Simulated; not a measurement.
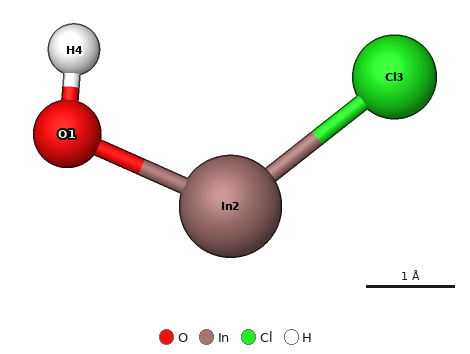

Figure 1. The structure as given in the input (ball-and-stick view, seen on its broad side; atoms are numbered from 1 in the order of the input). Sticks mark near contacts. Bond lengths as drawn: Cl–In 2.42 Å, H–O 0.97 Å and In–O 2.04 Å.

**Single-point calculation of InHClO**

- system: InHClO, multiplicity 2
- method: B3LYP/def2-SVP, UKS, core potentials def2-SVP

The geometry was optimised with B3LYP/def2-SVP.

### Log
```
Functional definition: B3LYP
  name "B3LYP"
  parameter a0 = 0.2
  parameter ax = 0.72
  parameter ac = 0.81
  exchange = (1 - a0 - ax)*slater_x + ax*b88_x + a0*exact_x
  correlation = (1 - ac)*vwn_rpa_c + ac*lyp_c
678 factors; integrals over basis functions are off by at most 4.8e-4 eV
mean field evaluation 1: about -19750.2406 eV, gradient 4.2e1 eV
mean field evaluation 2: about -19649.2794 eV, gradient 1.2e2 eV
mean field evaluation 4: about -19756.4363 eV, gradient 1.3e1 eV
mean field evaluation 8: about -19757.4034 eV, gradient 8.9e-1 eV
mean field evaluation 16: about -19757.4078 eV, gradient 6.0e-4 eV
mean field -19757.40777660 eV, -726.0713437380 hartree, gradient 1.2e-5 eV, S^2 0.753863; 0 other end points of the search recorded, 0 dependent functions left out
reference -19757.40798957 eV, -726.0713515647 hartree; 24, 23 occupied and 39, 40 virtual orbitals, 678 factors
Total energy: -19757.40798957 eV, -726.0713515647 hartree
```

This output came from the following input.

### Input
```yaml
crystal:
  periodic: [false, false, false]
  atoms:
    - {symbol: O, position_ang: [-0.374783, 1.569924, -0.150289]}
    - {symbol: In, position_ang: [-0.127486, -0.457262, -0.128563]}
    - {symbol: Cl, position_ang: [1.781121, -1.360586, 1.055481]}
    - {symbol: H, position_ang: [0.351648, 1.975824, 0.352471]}
basis:
  gaussian:
    orbitals: def2-SVP
magnetization:
  spin_polarized: true
  initial_magnetization: 1
hamiltonian:
  xc: {name: B3LYP}
```

Run as:
```bash
dft run in.yaml --threads 1 --pin off --max-ram 3480MiB --events-out events.jsonl --progress --plain --runs-dir runs
```

### Summary

| quantity | value |
| --- | --- |
| outcome | converged |
| total energy | −726.071352 hartree |
| basis functions | 63 |
| ⟨S²⟩ | 0.754 |
| SCF solution under orbital rotations | stable |
| hardware | 1 thread of Arm Neoverse V1, 24 GiB of memory available, shared host |
| wall time | 3.6 s |
| peak memory | 0.15 GiB |
